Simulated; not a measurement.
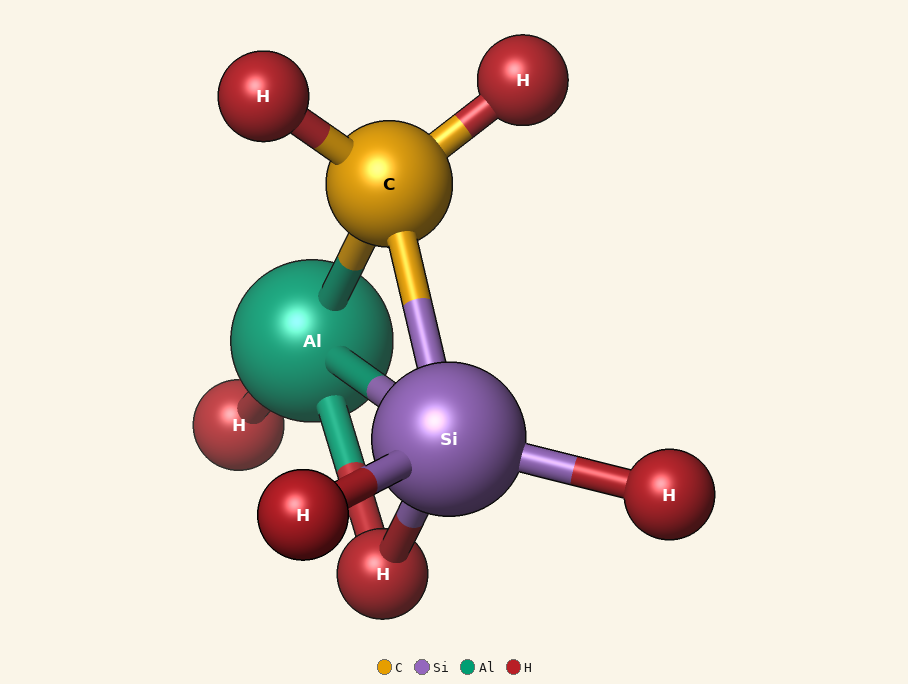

Charge +1, singlet. The geometry was computed by an optimisation with PBE-D4/def2-SVP. No frequency run is at hand to confirm it as a minimum. Properties computed with RKS PBE-D4/def2-SVP.

Computed properties:

The species is CH₆AlSi⁺.
- dispersion correction: −13.4 kJ/mol

Timing: the run behind this (9 atoms in its input) took 50 s (wall time) on 2 threads of Arm Neoverse V1. The host was shared, so the time is rough. The program was a development build.
